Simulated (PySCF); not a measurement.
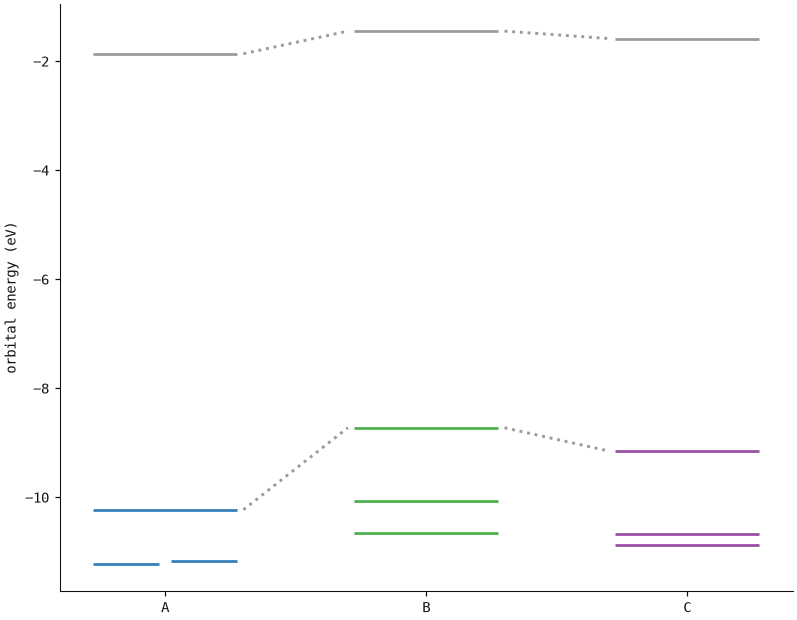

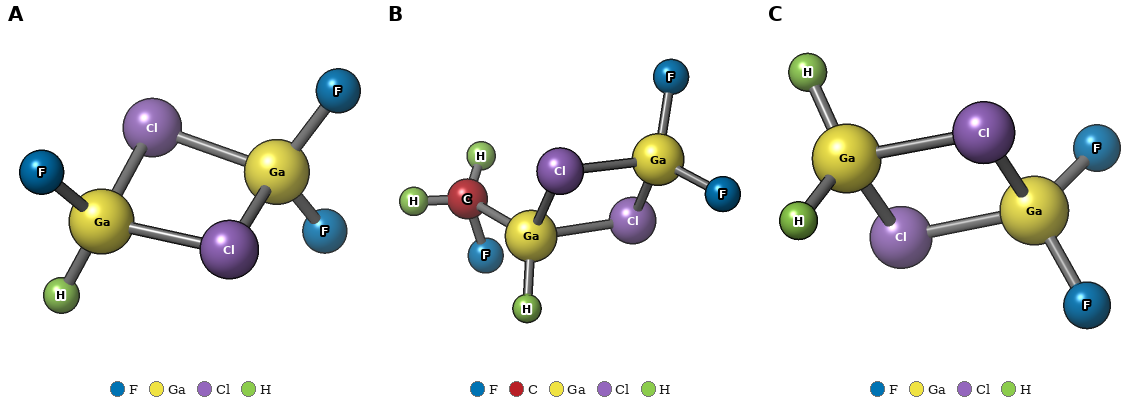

Related molecules: A is Ga₂HCl₂F₃, SMILES [F][GaH-]1[Cl+][Ga-]([F])([F])[Cl+]1, singlet; B is CH₃Cl₂F₃Ga₂, SMILES F[CH2][GaH-]1[Cl+][Ga-]([F])([F])[Cl+]1, singlet; C is Ga₂H₂Cl₂F₂, SMILES [F][Ga-]1([F])[Cl+][GaH2-][Cl+]1, singlet. Frontier orbital energies, PBE0/def2-SVPD with PySCF, at a GFN2-xTB geometry (no frequency check); drawn are at most three filled levels and, in grey, the LUMO with any level within 0.03 eV of it; dotted lines join the HOMOs and the LUMOs.

Q: What does the change do to the frontier levels?

A: From A to B the HOMO rises by 1.50 eV and the LUMO rises by 0.41 eV, so the separation goes from 8.37 to 7.28 eV. From A to C the HOMO rises by 1.08 eV and the LUMO rises by 0.28 eV, so the separation goes from 8.37 to 7.57 eV.

Limits of at least one run: one conformer of a flexible molecule; the tight-binding geometry is rougher than a DFT one and adds to the error.

Timing: 3 timed runs behind this (TDDFT PBE0/def2-SVPD; inputs of 8 to 11 atoms) took 40 to 84 s of wall time each, on one thread of Arm Neoverse V1. The hosts were shared with other jobs, which can slow a run.
